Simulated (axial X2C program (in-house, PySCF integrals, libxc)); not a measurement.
PbO⁺: relativistic diatomic calculation

System: PbO⁺, single determinant with M_S = 1/2 and |Λ| = 0 (not the lowest found).
Method: PBE0, spin-free X2C-1e, Pb dyall-cv3z, O dyall-av3z (cores contracted) (axial X2C program (in-house, PySCF integrals, libxc)).

## Key numbers

```tsv
quantity	value
outcome	converged
largest ⟨S²⟩ along the curve	0.78
hardware	1 thread of AMD EPYC (Zen 3), 24 GiB of memory available, shared host
wall time	10 s
peak memory	0.64 GiB
```

## Remarks

Caveats: 5 of the 10 points asked for were kept.

## The input
```
{"zs": [82, 8], "q": 1, "bas": ["dyall-cv3z", "dyall-av3z"], "levels": ["PBE0", "HF", "TPSS"], "cc": true, "r0": 1.92, "thr": -1.0, "nmax": 90, "npts": 10, "nst": 2, "ntry": 6}
```

The line is the task of a batch: nuclear charges, charge, bases, the levels to run, a first guess of the distance and further settings. This report covers PBE0 without spin-orbit coupling. The log is that of the reference distance 2.076 Å, started from orbitals converged before.

Launched within a batch (the task file carries these settings):
```bash
python <driver script> task.json out
```

## Log
```
spin-free X2C-1e  PBE0
basis functions 216  fitting functions 1142  grid points 5079
iter        total energy     max residual
   1     -20960.880109580     9.72e-05
   2     -20960.880109612     6.73e-05
   3     -20960.880109625     2.65e-05
   4     -20960.880109632     1.24e-05
converged
one-electron -28983.17390741  Coulomb 8258.21929979  exact exchange -99.25128936  xc functional -303.89013286  nuclear repulsion 167.21592021
```

## The points of the curve

| R (Å) | E (hartree) | dipole (D; origin at the first atom, positive when the second is positive) | highest filled (eV) | lowest empty (eV) |
| --- | --- | --- | --- | --- |
| 1.951 | −20960.885890 | −2.65 | −14.69 | −11.25 |
| 2.014 | −20960.884148 | −2.86 | −14.39 | −11.12 |
| 2.076 | −20960.880110 | −3.07 | −14.10 | −10.99 |
| 2.149 | −20960.873367 | −3.31 | −13.78 | −10.85 |
| 2.221 | −20960.865192 | −3.53 | −13.48 | −10.71 |

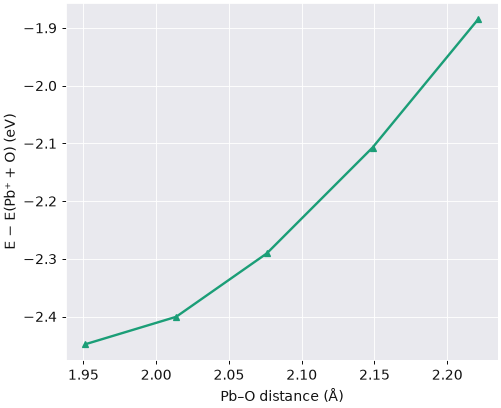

*Energy at 5 bond lengths, for one set of occupations held fixed; the line joins the points.*

The lowest point is at 1.95 Å, the end of the range, so no minimum is bracketed. The lowest point lies 2.45 eV below Pb⁺ + O.

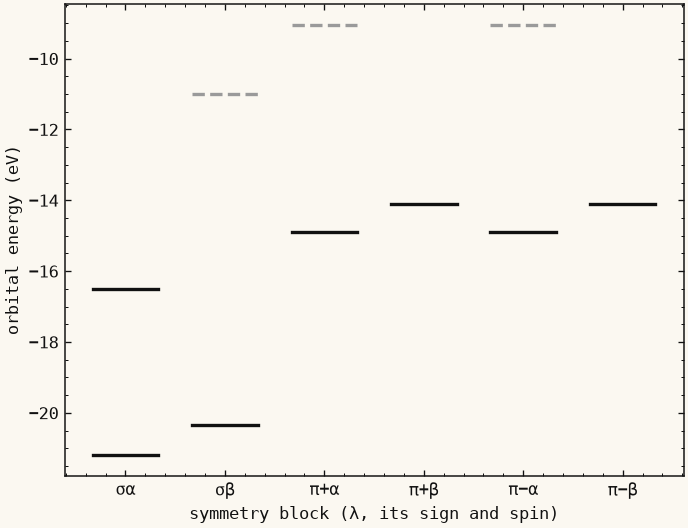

*Orbital energies near the frontier at 2.08 Å, filled (solid) and empty (dashed); a label such as π−α means λ = −1 and α spin.*

The highest filled orbital (π+β; 86 % O p, 11 % Pb p) lies at −14.10 eV, the lowest empty one (σβ; 58 % O p, 34 % Pb p) at −10.99 eV.
